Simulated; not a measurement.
# P: geometry relaxation (part 1 of 2)

P (R-3m, 2 atoms in the cell), computed with DFT, PBE, PAW with the program's default frozen-core files, scalar-relativistic, no spin polarisation.

The structure was built on a prototype by a generator; it need not be a known phase. Its volume is 0.88 times that of the source entry. It belongs to a series of runs on one base structure; here: A7 relaxed under pressure, PAW files. Figures and captions count atoms from 1; the log counts them from 0 in places.

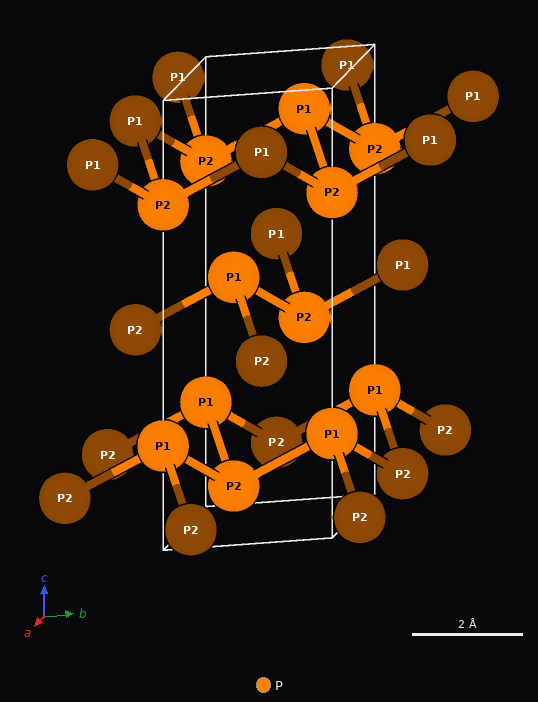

The starting structure (ball-and-stick view of the cell 3 times as large as that of the calculation, set on its symmetry axes, seen slightly off an axis; neighbours outside the cell are drawn fainter; atoms are numbered from 1 in the order of the input). Near neighbours in the crystal (not all of them lie inside the picture): P has 3 P at 2.17 Å.

Input file:
```yaml
crystal:
  lattice:
    - [1.609088614, -0.9290077444, 2.842723218]
    - [0.0, 1.8580154888, 2.842723218]
    - [-1.609088614, -0.9290077444, 2.842723218]
  atoms:
    - { symbol: P, position: [0.232, 0.232, 0.232] }
    - { symbol: P, position: [-0.232, -0.232, -0.232] }
kpoints:
  mp_grid: { grid: [14, 14, 14] }
scf:
  occupations: { method: fermi_dirac, width: 0.08 }
hamiltonian:
  xc: pbe
  pseudopotentials: { kind: paw }
output:
  forces: true
  stress: true
  eigenvalues: true
relax:
  f_tol: 0.005
  max_steps: 40
  cell: { p_target: 27.0, stress_tol: 0.03 }
```

Machine: 1 thread of Arm Neoverse V2, 24 GiB of memory available, shared host.

Launch command:
```bash
dft run input.yaml --threads 1 --pin off --max-ram 3584MiB --backend cpu --events-out ev --progress --plain --runs-dir out
```

Output:
```
Engine: dft, aarch64-unknown-linux-gnu
Pseudopotentials: kind: paw
Pseudopotential: P, paw, valence charge 5, recommended cutoff 420 eV (normal), P.paw
Functional definition: PBE
  parameter kappa = 0.804
  parameter beta = 0.06672455060314922
  exchange = pbe_x(kappa = kappa, mu = beta*pi^2/3)
  correlation = pbe_c(beta = beta)
Crystal: 2 atoms, lattice volume = 25.497 Å³
Basis set: ecut = 420 eV, 507 PW (Γ), exchange–correlation on 48×48×48 points (8 copies of the dense FFT grid, shifted against one another)
Bands: 9, of which v1, the nominal top of the filled ones, is band 5 counted from 1 (4 counted from 0)
Symmetry: 12 space group operations
Space group: R-3m (ITA 166), of the structure as read, at distance tolerance 2.9e-5 Å
k-points: 288 of 2744
Non-local potential: P, projectors of the file, l = 0: 2, l = 1: 2, l = 2: 2
PAW form: soft (Blöchl's): semilocal exchange-correlation on the pseudo side does not see the compensation charge
PAW one-centre angular grid: P, 110 points (default); XC on 64 Gauss nodes
Initial density: superposition of atomic densities (neutral atoms: chi_scale 0, normalization atom), corrected by the library's trained network
Initial wavefunctions: pseudopotential atomic-orbital guess
Functional: x = pbe(κ = 0.804, μ = 0.2195149727645171), c = pbe(β = 0.06672455060314922)
SCF iter   1: F=—  HF=-1510.761858 eV  |F-HF|=—  |Δ(HF+E_count)|=         —  Δρ=4.23e-3  dr2=2.68e-3  ethr=1.77e-3  ⟨swp⟩=6.0  Hψ=21646  notcnv=0
preconditioner: auto → none  [metal: Δε(μ)=0.036 eV  Ē_g=12.394 eV  σ=0.080 eV  W_gap=0.11  n_scr=2 (ndim 8)  ℏωp=23.3 eV  f_vac=0.000  D(μ)=0.48/eV (n_scr^D=0)  sad-step TF]
SCF iter   2: F=—  HF=-1510.761602 eV  |F-HF|=—  |Δ(HF+E_count)|=   2.56e-4  Δρ=2.58e-3  dr2=1.02e-3  ethr=2.68e-5  ⟨swp⟩=1.5  Hψ=5281  notcnv=0
SCF iter   3: F=—  HF=-1510.761583 eV  |F-HF|=—  |Δ(HF+E_count)|=   1.97e-5  Δρ=4.96e-4  dr2=8.49e-5  ethr=1.02e-5  ⟨swp⟩=2.0  Hψ=4035  notcnv=0
SCF iter   4: F=—  HF=-1510.761550 eV  |F-HF|=—  |Δ(HF+E_count)|=   3.23e-5  Δρ=1.57e-4  dr2=5.17e-6  ethr=8.49e-7  ⟨swp⟩=2.2  Hψ=3846  notcnv=0
SCF iter   5: F=—  HF=-1510.761548 eV  |F-HF|=—  |Δ(HF+E_count)|=   2.64e-6  Δρ=4.56e-5  dr2=6.89e-7  ethr=5.17e-8  ⟨swp⟩=2.1  Hψ=3864  notcnv=0
SCF iter   6: F=-1510.761547 eV  HF=-1510.761547 eV  |F-HF|=3.44e-8  |Δ(HF+E_count)|=   2.49e-7  Δρ=1.29e-5  dr2=5.01e-8  ethr=1.00e-9  ⟨swp⟩=5.9  Hψ=13359  notcnv=0
SCF 1 converged in 6 iterations: F = -1510.761547 eV  dr2 = 5.01e-8
  greatest PAW one-centre occupation: 0.801 electrons in one spin orbital (limit 2), on the P atom at site 1 (counted from 0), in its partial waves of l = 0
relax step   1: F+E_penalty+E_count = -1510.76154745 eV  Δ(F+E_penalty+E_count) = +0.000e0 eV  max|allowed force component| = 1.233e0 eV/Å  Δτ_max = 0.0000 Å  P = +31.002 GPa  Ω = 25.497 Å³  (6 SCF iters, dr2 threshold 1.00e-7 eV, accepted)
Crystal: 2 atoms, lattice volume = 25.499 Å³
Basis set: ecut = 420 eV, 531 PW (Γ), exchange–correlation on 48×48×48 points (8 copies of the dense FFT grid, shifted against one another)
Initial density: handed on by an earlier stage of this run
Initial wavefunctions: those handed on with the density
iter 1 solved again at ethr=4.46e-5 eV; its pass at ethr=3.10e-3 eV (dr2=4.46e-3 eV) is discarded
SCF iter   1: F=—  HF=-1510.854312 eV  |F-HF|=—  |Δ(HF+E_count)|=         —  Δρ=4.85e-3  dr2=4.26e-3  ethr=4.46e-5  ⟨swp⟩=1.2  Hψ=25033  notcnv=0
preconditioner: auto → none  [metal: Δε(μ)=0.008 eV  Ē_g=12.386 eV  σ=0.080 eV  W_gap=0.02  n_scr=2 (ndim 8)  ℏωp=23.3 eV  f_vac=0.000  D(μ)=0.45/eV (n_scr^D=0)]
SCF iter   2: F=—  HF=-1510.853419 eV  |F-HF|=—  |Δ(HF+E_count)|=   8.93e-4  Δρ=2.20e-3  dr2=6.18e-4  ethr=4.26e-5  ⟨swp⟩=1.6  Hψ=3213  notcnv=0
SCF iter   3: F=—  HF=-1510.853399 eV  |F-HF|=—  |Δ(HF+E_count)|=   2.03e-5  Δρ=3.65e-4  dr2=1.57e-5  ethr=6.18e-6  ⟨swp⟩=1.1  Hψ=2674  notcnv=0
SCF iter   4: F=—  HF=-1510.853403 eV  |F-HF|=—  |Δ(HF+E_count)|=   3.96e-6  Δρ=4.10e-5  dr2=2.01e-7  ethr=1.57e-7  ⟨swp⟩=2.0  Hψ=3694  notcnv=0
SCF iter   5: F=-1510.853403 eV  HF=-1510.853403 eV  |F-HF|=1.20e-9  |Δ(HF+E_count)|=   6.99e-8  Δρ=5.29e-6  dr2=2.88e-9  ethr=2.00e-9  ⟨swp⟩=5.0  Hψ=12978  notcnv=0
SCF 2 converged in 5 iterations: F = -1510.853403 eV  dr2 = 2.88e-9
  greatest PAW one-centre occupation: 0.796 electrons in one spin orbital (limit 2), on the P atom at site 1 (counted from 0), in its partial waves of l = 0
relax step   2: F+E_penalty+E_count = -1510.85340259 eV  Δ(F+E_penalty+E_count) = -9.186e-2 eV  max|allowed force component| = 1.065e0 eV/Å  Δτ_max = 0.0169 Å  P = +26.336 GPa  Ω = 25.499 Å³  energy of the carried Pulay correction = -6.960e-7 eV  (5 SCF iters, dr2 threshold 2.00e-7 eV, accepted)
Crystal: 2 atoms, lattice volume = 24.459 Å³
Basis set: ecut = 420 eV, 501 PW (Γ), exchange–correlation on 48×48×48 points (8 copies of the dense FFT grid, shifted against one another)
iter 1 solved again at ethr=8.54e-5 eV; its pass at ethr=3.10e-3 eV (dr2=8.54e-3 eV) is discarded
SCF iter   1: F=—  HF=-1510.744301 eV  |F-HF|=—  |Δ(HF+E_count)|=         —  Δρ=8.71e-3  dr2=8.86e-3  ethr=8.54e-5  ⟨swp⟩=1.0  Hψ=24585  notcnv=0
preconditioner: auto → none  [metal: Δε(μ)=0.012 eV  Ē_g=12.659 eV  σ=0.080 eV  W_gap=0.04  n_scr=6 (ndim 8)  ℏωp=23.7 eV  f_vac=0.000  D(μ)=0.39/eV (n_scr^D=0)]
SCF iter   2: F=—  HF=-1510.743862 eV  |F-HF|=—  |Δ(HF+E_count)|=   4.39e-4  Δρ=4.25e-3  dr2=1.99e-3  ethr=8.54e-5  ⟨swp⟩=1.0  Hψ=2592  notcnv=0
SCF iter   3: F=—  HF=-1510.743852 eV  |F-HF|=—  |Δ(HF+E_count)|=   1.04e-5  Δρ=2.14e-4  dr2=1.17e-5  ethr=1.99e-5  ⟨swp⟩=1.0  Hψ=2592  notcnv=0
SCF iter   4: F=—  HF=-1510.743849 eV  |F-HF|=—  |Δ(HF+E_count)|=   2.26e-6  Δρ=3.57e-5  dr2=1.55e-7  ethr=2.00e-9  ⟨swp⟩=4.8  Hψ=16221  notcnv=0
SCF iter   5: F=-1510.743850 eV  HF=-1510.743850 eV  |F-HF|=1.89e-9  |Δ(HF+E_count)|=   4.33e-8  Δρ=5.47e-6  dr2=4.60e-9  ethr=1.55e-9  ⟨swp⟩=2.0  Hψ=9228  notcnv=0
SCF 3 converged in 5 iterations: F = -1510.743850 eV  dr2 = 4.60e-9
relax step   3: F+E_penalty+E_count = -1510.74384953 eV  Δ(F+E_penalty+E_count) = +1.096e-1 eV  max|allowed force component| = 5.445e-1 eV/Å  Δτ_max = 0.0551 Å  P = +31.991 GPa  Ω = 24.459 Å³  energy of the carried Pulay correction = +2.761e-4 eV  (5 SCF iters, dr2 threshold 2.00e-7 eV, accepted)
Crystal: 2 atoms, lattice volume = 25.092 Å³
iter 1 solved again at ethr=7.77e-5 eV; its pass at ethr=3.10e-3 eV (dr2=7.77e-3 eV) is discarded
SCF iter   1: F=—  HF=-1510.892358 eV  |F-HF|=—  |Δ(HF+E_count)|=         —  Δρ=7.48e-3  dr2=7.46e-3  ethr=7.77e-5  ⟨swp⟩=1.0  Hψ=24626  notcnv=0
preconditioner: auto → none  [metal: Δε(μ)=0.023 eV  Ē_g=12.472 eV  σ=0.080 eV  W_gap=0.07  n_scr=6 (ndim 8)  ℏωp=23.4 eV  f_vac=0.000  D(μ)=0.46/eV (n_scr^D=0)]
SCF iter   2: F=—  HF=-1510.891419 eV  |F-HF|=—  |Δ(HF+E_count)|=   9.39e-4  Δρ=3.52e-3  dr2=1.41e-3  ethr=7.46e-5  ⟨swp⟩=1.0  Hψ=2600  notcnv=0
SCF iter   3: F=—  HF=-1510.891369 eV  |F-HF|=—  |Δ(HF+E_count)|=   4.96e-5  Δρ=3.98e-4  dr2=2.47e-5  ethr=1.41e-5  ⟨swp⟩=1.0  Hψ=2592  notcnv=0
SCF iter   4: F=—  HF=-1510.891365 eV  |F-HF|=—  |Δ(HF+E_count)|=   3.93e-6  Δρ=3.07e-5  dr2=1.12e-7  ethr=2.47e-7  ⟨swp⟩=2.5  Hψ=3948  notcnv=0
iter 5 did not close the SCF: its close was put off for the readings that it lacked (scf_convergence_deferred on its scf_iter line)
SCF iter   5: F=-1510.891365 eV  HF=-1510.891365 eV  |F-HF|=2.77e-9  |Δ(HF+E_count)|=   4.88e-8  Δρ=6.49e-6  dr2=3.83e-9  ethr=1.12e-9  ⟨swp⟩=2.5  Hψ=4096  notcnv=0
SCF iter   6: F=-1510.891365 eV  HF=-1510.891365 eV  |F-HF|=3.64e-12  |Δ(HF+E_count)|=   3.21e-9  Δρ=1.77e-7  dr2=5.41e-12  ethr=3.83e-11  ⟨swp⟩=1.1  Hψ=8186  notcnv=0
SCF 4 converged in 6 iterations: F = -1510.891365 eV  dr2 = 5.41e-12
relax step   4: F+E_penalty+E_count = -1510.89136543 eV  Δ(F+E_penalty+E_count) = -1.475e-1 eV  max|allowed force component| = 8.788e-2 eV/Å  Δτ_max = 0.0435 Å  P = +25.242 GPa  Ω = 25.092 Å³  energy of the carried Pulay correction = +1.065e-4 eV  (6 SCF iters, dr2 threshold 2.00e-7 eV, accepted)
Crystal: 2 atoms, lattice volume = 24.882 Å³
iter 1 solved again at ethr=5.28e-6 eV; its pass at ethr=3.10e-3 eV (dr2=5.28e-4 eV) is discarded
SCF iter   1: F=—  HF=-1510.858786 eV  |F-HF|=—  |Δ(HF+E_count)|=         —  Δρ=2.09e-3  dr2=5.70e-4  ethr=5.28e-6  ⟨swp⟩=2.7  Hψ=22457  notcnv=0
preconditioner: auto → none  [metal: Δε(μ)=0.025 eV  Ē_g=12.537 eV  σ=0.080 eV  W_gap=0.08  n_scr=0 (ndim 8)  ℏωp=23.5 eV  f_vac=0.000  D(μ)=0.52/eV (n_scr^D=0)]
SCF iter   2: F=—  HF=-1510.858718 eV  |F-HF|=—  |Δ(HF+E_count)|=   6.74e-5  Δρ=9.92e-4  dr2=1.11e-4  ethr=5.28e-6  ⟨swp⟩=1.0  Hψ=2615  notcnv=0
SCF iter   3: F=—  HF=-1510.858711 eV  |F-HF|=—  |Δ(HF+E_count)|=   7.67e-6  Δρ=1.20e-4  dr2=3.08e-6  ethr=1.11e-6  ⟨swp⟩=1.0  Hψ=2592  notcnv=0
iter 4 did not close the SCF: its close was put off for the readings that it lacked (scf_convergence_deferred on its scf_iter line)
SCF iter   4: F=-1510.858710 eV  HF=-1510.858710 eV  |F-HF|=9.84e-10  |Δ(HF+E_count)|=   8.99e-7  Δρ=6.22e-6  dr2=6.15e-9  ethr=3.08e-8  ⟨swp⟩=2.2  Hψ=3887  notcnv=0
iter 5 did not close the SCF: its close was put off for the readings that it lacked (scf_convergence_deferred on its scf_iter line)
SCF iter   5: F=-1510.858710 eV  HF=-1510.858710 eV  |F-HF|=1.43e-10  |Δ(HF+E_count)|=   3.04e-9  Δρ=1.36e-6  dr2=1.78e-10  ethr=6.15e-11  ⟨swp⟩=2.4  Hψ=4068  notcnv=0
SCF iter   6: F=-1510.858710 eV  HF=-1510.858710 eV  |F-HF|=3.64e-12  |Δ(HF+E_count)|=  1.62e-10  Δρ=1.71e-7  dr2=7.99e-12  ethr=1.78e-12  ⟨swp⟩=1.1  Hψ=8267  notcnv=0
SCF 5 converged in 6 iterations: F = -1510.858710 eV  dr2 = 7.99e-12
relax step   5: F+E_penalty+E_count = -1510.85870965 eV  Δ(F+E_penalty+E_count) = +3.266e-2 eV  max|allowed force component| = 4.252e-2 eV/Å  Δτ_max = 0.0116 Å  P = +26.918 GPa  Ω = 24.882 Å³  energy of the carried Pulay correction = +1.623e-4 eV  (6 SCF iters, dr2 threshold 2.00e-7 eV, accepted)
Crystal: 2 atoms, lattice volume = 24.866 Å³
iter 1 solved again at ethr=2.44e-5 eV; its pass at ethr=3.10e-3 eV (dr2=2.44e-3 eV) is discarded
SCF iter   1: F=—  HF=-1510.857132 eV  |F-HF|=—  |Δ(HF+E_count)|=         —  Δρ=4.34e-3  dr2=2.57e-3  ethr=2.44e-5  ⟨swp⟩=2.2  Hψ=22879  notcnv=0
preconditioner: auto → none  [metal: Δε(μ)=0.003 eV  Ē_g=12.544 eV  σ=0.080 eV  W_gap=0.01  n_scr=0 (ndim 8)  ℏωp=23.5 eV  f_vac=0.000  D(μ)=0.63/eV (n_scr^D=0)]
SCF iter   2: F=—  HF=-1510.856723 eV  |F-HF|=—  |Δ(HF+E_count)|=   4.08e-4  Δρ=2.01e-3  dr2=4.45e-4  ethr=2.44e-5  ⟨swp⟩=1.1  Hψ=2704  notcnv=0
SCF iter   3: F=—  HF=-1510.856685 eV  |F-HF|=—  |Δ(HF+E_count)|=   3.84e-5  Δρ=2.83e-4  dr2=1.22e-5  ethr=4.45e-6  ⟨swp⟩=1.0  Hψ=2592  notcnv=0
SCF iter   4: F=—  HF=-1510.856681 eV  |F-HF|=—  |Δ(HF+E_count)|=   3.97e-6  Δρ=1.31e-5  dr2=3.57e-8  ethr=1.22e-7  ⟨swp⟩=2.4  Hψ=3926  notcnv=0
iter 5 did not close the SCF: its close was put off for the readings that it lacked (scf_convergence_deferred on its scf_iter line)
SCF iter   5: F=-1510.856681 eV  HF=-1510.856681 eV  |F-HF|=5.13e-10  |Δ(HF+E_count)|=   2.36e-9  Δρ=2.20e-6  dr2=1.05e-9  ethr=3.57e-10  ⟨swp⟩=2.2  Hψ=3964  notcnv=0
SCF iter   6: F=-1510.856681 eV  HF=-1510.856681 eV  |F-HF|=5.39e-11  |Δ(HF+E_count)|=  1.66e-10  Δρ=4.90e-7  dr2=7.61e-11  ethr=1.05e-11  ⟨swp⟩=1.5  Hψ=8826  notcnv=0
SCF 6 converged in 6 iterations: F = -1510.856681 eV  dr2 = 7.61e-11
relax step   6: F+E_penalty+E_count = -1510.85668104 eV  Δ(F+E_penalty+E_count) = +2.029e-3 eV  max|allowed force component| = 2.194e-3 eV/Å  Δτ_max = 0.0223 Å  P = +26.869 GPa  Ω = 24.866 Å³  energy of the carried Pulay correction = +1.667e-4 eV  (6 SCF iters, dr2 threshold 1.13e-7 eV, accepted)
Crystal: 2 atoms, lattice volume = 24.850 Å³
iter 1 solved again at ethr=2.78e-7 eV; its pass at ethr=3.10e-3 eV (dr2=2.78e-5 eV) is discarded
SCF iter   1: F=—  HF=-1510.854064 eV  |F-HF|=—  |Δ(HF+E_count)|=         —  Δρ=4.68e-4  dr2=2.97e-5  ethr=2.78e-7  ⟨swp⟩=2.7  Hψ=21678  notcnv=0
preconditioner: auto → none  [metal: Δε(μ)=0.076 eV  Ē_g=12.549 eV  σ=0.080 eV  W_gap=0.23  n_scr=0 (ndim 8)  ℏωp=23.6 eV  f_vac=0.000  D(μ)=0.63/eV (n_scr^D=0)]
SCF iter   2: F=—  HF=-1510.854059 eV  |F-HF|=—  |Δ(HF+E_count)|=   5.71e-6  Δρ=2.18e-4  dr2=5.17e-6  ethr=2.78e-7  ⟨swp⟩=1.2  Hψ=2782  notcnv=0
SCF iter   3: F=—  HF=-1510.854058 eV  |F-HF|=—  |Δ(HF+E_count)|=   2.74e-7  Δρ=3.26e-5  dr2=1.69e-7  ethr=5.17e-8  ⟨swp⟩=1.0  Hψ=2592  notcnv=0
iter 4 did not close the SCF: its close was put off for the readings that it lacked (scf_convergence_deferred on its scf_iter line)
SCF iter   4: F=-1510.854058 eV  HF=-1510.854058 eV  |F-HF|=9.60e-11  |Δ(HF+E_count)|=   3.28e-8  Δρ=1.59e-6  dr2=4.46e-10  ethr=1.69e-9  ⟨swp⟩=2.3  Hψ=3884  notcnv=0
iter 5 did not close the SCF: its close was put off for the readings that it lacked (scf_convergence_deferred on its scf_iter line)
SCF iter   5: F=-1510.854058 eV  HF=-1510.854058 eV  |F-HF|=2.27e-13  |Δ(HF+E_count)|=  8.75e-11  Δρ=2.77e-7  dr2=1.04e-11  ethr=4.46e-12  ⟨swp⟩=2.3  Hψ=3967  notcnv=0
SCF iter   6: F=-1510.854058 eV  HF=-1510.854058 eV  |F-HF|=9.09e-13  |Δ(HF+E_count)|=  2.05e-12  Δρ=5.18e-8  dr2=8.49e-13  ethr=1.00e-12  ⟨swp⟩=1.1  Hψ=6809  notcnv=0
SCF 7 converged in 6 iterations: F = -1510.854058 eV  dr2 = 8.49e-13
relax step   7: F+E_penalty+E_count = -1510.85405843 eV  Δ(F+E_penalty+E_count) = +2.623e-3 eV  max|allowed force component| = 1.120e-3 eV/Å  Δτ_max = 0.0023 Å  P = +27.014 GPa  Ω = 24.850 Å³  energy of the carried Pulay correction = +1.710e-4 eV  (6 SCF iters, dr2 threshold 1.58e-7 eV, accepted)
```

Timing: the run behind this (2 atoms in its input) needed 32 s (wall time) on one thread of Arm Neoverse V2. The machine was shared with other jobs. The program was a development build.
